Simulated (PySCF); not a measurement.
# O₂ (charge −1): excited-state calculation

System: O₂ (superoxide), charge −1, multiplicity 2, SMILES [O][O-].
Method: EOM-CCSD/6-311+G**, UHF (PySCF 2.14.0).

The geometry comes from this level: GFN2-xTB.

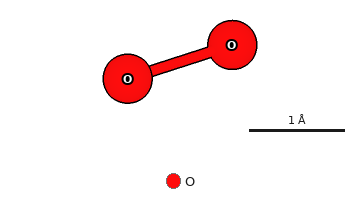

Figure 1. The structure (ball-and-stick view, seen at a tilt). Bond lengths as drawn: O–O 1.34 Å.

## Input (run.py)
```python
import numpy
from pyscf import gto, cc

mol = gto.M(
    atom='''
O        0.000000       0.000000       0.000000
O        0.000000       0.000000       1.341480
''',
    charge=-1,
    verbose=4,
    basis='6-311+g**',
    spin=1,
    max_memory=1860,
)

mf = mol.UHF()
mf.conv_tol = 1e-10
mf.kernel()
if not mf.converged:
    mf = mf.newton().run(mf.mo_coeff, mf.mo_occ)

mycc = cc.CCSD(mf, frozen=2)
mycc.kernel()
energy = mycc.e_tot
print('Final energy', energy)

e, vec = mycc.eomee_ccsd(nroots=3)
roots = numpy.atleast_1d(e) * 27.211386
print('EOM-EE-CCSD roots (eV)')
for i, w in enumerate(roots, 1):
    print('%3d %10.4f' % (i, w))
```

Hardware: 1 thread of Intel Xeon (Sapphire Rapids), 16 GiB of memory available, shared host.

Launch command:
```bash
OMP_NUM_THREADS=1 python run.py
```

## What the program printed
```
PySCF version 2.14.0

[INPUT] num. atoms = 2
[INPUT] num. electrons = 17
[INPUT] charge = -1
[INPUT] spin (= nelec alpha-beta = 2S) = 1
[INPUT] symmetry False subgroup None
[INPUT] Mole.unit = angstrom
[INPUT] Symbol           X                Y                Z      unit          X                Y                Z       unit  Magmom
[INPUT]  1 O      0.000000000000   0.000000000000   0.000000000000 AA    0.000000000000   0.000000000000   0.000000000000 Bohr   0.0
[INPUT]  2 O      0.000000000000   0.000000000000   1.341480000000 AA    0.000000000000   0.000000000000   2.535029801582 Bohr   0.0

nuclear repulsion = 25.246251527328
number of shells = 20
number of NR pGTOs = 70
number of NR cGTOs = 44
basis = 6-311+g**
ecp = {}

******** <class 'pyscf.scf.uhf.UHF'> ********
method = UHF
initial guess = minao
damping factor = 0
level_shift factor = 0
DIIS = <class 'pyscf.scf.diis.CDIIS'>
diis_start_cycle = 1
diis_space = 8
diis_damp = 0
SCF conv_tol = 1e-10
SCF conv_tol_grad = None
SCF max_cycles = 50
direct_scf = True
direct_scf_tol = 1e-13
number electrons alpha = 9  beta = 8
Set gradient conv threshold to 1e-05
init E= -149.27270074522
  alpha nocc = 9  HOMO = -0.260345444675869  LUMO = 0.0989476772372697

WARN: beta  nocc = 8  HOMO -0.260345444675932 >= LUMO -0.260345444675869

WARN: HOMO -0.260345444675869 >= LUMO -0.260345444675869

cycle= 1 E= -149.597311375341  delta_E= -0.325  |g|= 0.25  |ddm|= 0.907
  alpha nocc = 9  HOMO = -0.0583143954715126  LUMO = 0.398263292776446
  beta  nocc = 8  HOMO = -0.0373097054070186  LUMO = 0.383694563320668
  HOMO = -0.037309705407  LUMO = 0.383694563321  gap/eV = 11.45611
cycle= 2 E= -149.625865919225  delta_E= -0.0286  |g|= 0.106  |ddm|= 0.287
  alpha nocc = 9  HOMO = -0.118632054604477  LUMO = 0.378057376299533
  beta  nocc = 8  HOMO = -0.0946351744992242  LUMO = 0.367707726526063
  HOMO = -0.0946351744992  LUMO = 0.367707726526  gap/eV = 12.58099
cycle= 3 E= -149.630303207308  delta_E= -0.00444  |g|= 0.0334  |ddm|= 0.0807
  alpha nocc = 9  HOMO = -0.116377449004226  LUMO = 0.377695123391241
  beta  nocc = 8  HOMO = -0.0889430963880571  LUMO = 0.373905046881675
  HOMO = -0.0889430963881  LUMO = 0.373905046882  gap/eV = 12.59474
cycle= 4 E= -149.631443854584  delta_E= -0.00114  |g|= 0.0145  |ddm|= 0.038
  alpha nocc = 9  HOMO = -0.122084690385016  LUMO = 0.377275628901718
  beta  nocc = 8  HOMO = -0.0902568399250612  LUMO = 0.373795196700634
  HOMO = -0.0902568399251  LUMO = 0.373795196701  gap/eV = 12.62750
cycle= 5 E= -149.631776232951  delta_E= -0.000332  |g|= 0.00503  |ddm|= 0.0274
  alpha nocc = 9  HOMO = -0.122982218915467  LUMO = 0.377169542896576
  beta  nocc = 8  HOMO = -0.0877618321172875  LUMO = 0.374736037558482
  HOMO = -0.0877618321173  LUMO = 0.374736037558  gap/eV = 12.58521
cycle= 6 E= -149.631824857116  delta_E= -4.86e-05  |g|= 0.00133  |ddm|= 0.0161
  alpha nocc = 9  HOMO = -0.12375539253965  LUMO = 0.377141021720262
  beta  nocc = 8  HOMO = -0.0871932923442671  LUMO = 0.374644827539839
  HOMO = -0.0871932923443  LUMO = 0.37464482754  gap/eV = 12.56726
cycle= 7 E= -149.63182795059  delta_E= -3.09e-06  |g|= 0.000439  |ddm|= 0.00423
  alpha nocc = 9  HOMO = -0.124016652698359  LUMO = 0.377131057232845
  beta  nocc = 8  HOMO = -0.086860019904492  LUMO = 0.374622869850146
  HOMO = -0.0868600199045  LUMO = 0.37462286985  gap/eV = 12.55759
cycle= 8 E= -149.631828350158  delta_E= -4e-07  |g|= 7.56e-05  |ddm|= 0.00177
  alpha nocc = 9  HOMO = -0.124062448008935  LUMO = 0.377129562787582
  beta  nocc = 8  HOMO = -0.0868314141928437  LUMO = 0.374613213047396
  HOMO = -0.0868314141928  LUMO = 0.374613213047  gap/eV = 12.55655
cycle= 9 E= -149.631828359881  delta_E= -9.72e-09  |g|= 1.22e-05  |ddm|= 0.000263
  alpha nocc = 9  HOMO = -0.124067090002654  LUMO = 0.37712933716656
  beta  nocc = 8  HOMO = -0.086831944393353  LUMO = 0.374611781325304
  HOMO = -0.0868319443934  LUMO = 0.374611781325  gap/eV = 12.55652
cycle= 10 E= -149.631828360081  delta_E= -2e-10  |g|= 2.16e-06  |ddm|= 3.44e-05
  alpha nocc = 9  HOMO = -0.124066904554418  LUMO = 0.377129382313858
  beta  nocc = 8  HOMO = -0.0868316158573634  LUMO = 0.374612227440099
  HOMO = -0.0868316158574  LUMO = 0.37461222744  gap/eV = 12.55653
cycle= 11 E= -149.631828360086  delta_E= -5.34e-12  |g|= 3.97e-07  |ddm|= 6.03e-06
  alpha nocc = 9  HOMO = -0.124067031098683  LUMO = 0.377129368987402
  beta  nocc = 8  HOMO = -0.0868317358535791  LUMO = 0.374612222451481
  HOMO = -0.0868317358536  LUMO = 0.374612222451  gap/eV = 12.55653
Extra cycle  E= -149.631828360086  delta_E= -2.84e-13  |g|= 1.82e-07  |ddm|= 1.02e-06
converged SCF energy = -149.631828360086  <S^2> = 0.78906352  2S+1 = 2.0386893

******** <class 'pyscf.cc.uccsd.UCCSD'> ********
CC2 = 0
CCSD nocc = (np.int64(7), np.int64(6)), nmo = (42, 42)
frozen orbitals 2
max_cycle = 50
direct = 0
conv_tol = 1e-07
conv_tol_normt = 1e-06
diis_space = 6
diis_start_cycle = 0
diis_start_energy_diff = 1e+09
Init t2, MP2 energy = -0.396334471139173
Init E_corr(UCCSD) = -0.396334471139203
cycle = 1  E_corr(UCCSD) = -0.380950141762995  dE = 0.0153843294  norm(t1,t2) = 0.0979156
cycle = 2  E_corr(UCCSD) = -0.397313347311232  dE = -0.0163632055  norm(t1,t2) = 0.0308683
cycle = 3  E_corr(UCCSD) = -0.396721524630819  dE = 0.00059182268  norm(t1,t2) = 0.0181923
cycle = 4  E_corr(UCCSD) = -0.399616903769957  dE = -0.00289537914  norm(t1,t2) = 0.00907807
cycle = 5  E_corr(UCCSD) = -0.399537697672288  dE = 7.92060977e-05  norm(t1,t2) = 0.00165127
cycle = 6  E_corr(UCCSD) = -0.399428501792853  dE = 0.000109195879  norm(t1,t2) = 0.000592345
cycle = 7  E_corr(UCCSD) = -0.399450934094469  dE = -2.24323016e-05  norm(t1,t2) = 0.000228605
cycle = 8  E_corr(UCCSD) = -0.399460871909309  dE = -9.93781484e-06  norm(t1,t2) = 7.42744e-05
cycle = 9  E_corr(UCCSD) = -0.399459516341341  dE = 1.35556797e-06  norm(t1,t2) = 3.02213e-05
cycle = 10  E_corr(UCCSD) = -0.399459302513136  dE = 2.13828206e-07  norm(t1,t2) = 1.18151e-05
cycle = 11  E_corr(UCCSD) = -0.399459143318775  dE = 1.5919436e-07  norm(t1,t2) = 3.68993e-06
cycle = 12  E_corr(UCCSD) = -0.399459102644558  dE = 4.06742173e-08  norm(t1,t2) = 1.43777e-06
cycle = 13  E_corr(UCCSD) = -0.399459129129517  dE = -2.64849588e-08  norm(t1,t2) = 5.40455e-07
```

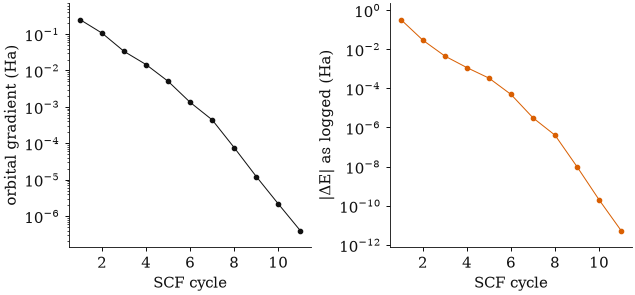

Figure 2. Convergence of the self-consistent field: orbital gradient and size of the energy change against the SCF cycle. The residual falls at every step.

```
UCCSD converged
E(UCCSD) = -150.0312874892159  E_corr = -0.3994591291295169
Final energy -150.0312874892159

******** <class 'pyscf.cc.eom_uccsd.EOMEESpinKeep'> ********
max_space = 20
max_cycle = 50
conv_tol = 1e-07
partition = None
EOM-CCSD root 0 E = 0.0008975213914712549  qpwt = 0.952233  conv = True
EOM-CCSD root 1 E = 0.1558858631102625  qpwt = 0.92501  conv = True
EOM-CCSD root 2 E = 0.1771911864581451  qpwt = 0.917974  conv = True
EOM-EE-CCSD roots (eV)
  1     0.0244
  2     4.2419
  3     4.8216
```

## Summary

| quantity | value |
| --- | --- |
| outcome | converged |
| total energy | −150.031287 hartree |
| SCF energy | −149.631828 hartree |
| correlation energy | −0.399459 hartree |
| basis functions | 44 |
| T1 diagnostic | 0.024 |
| ⟨S²⟩ | 0.789 |
| wall time | 6.3 s |
| peak memory | 0.25 GiB |

The record of the run, not the program, notes: dipole of an ion depends on the origin; logged alpha LUMO and gap are faulty.
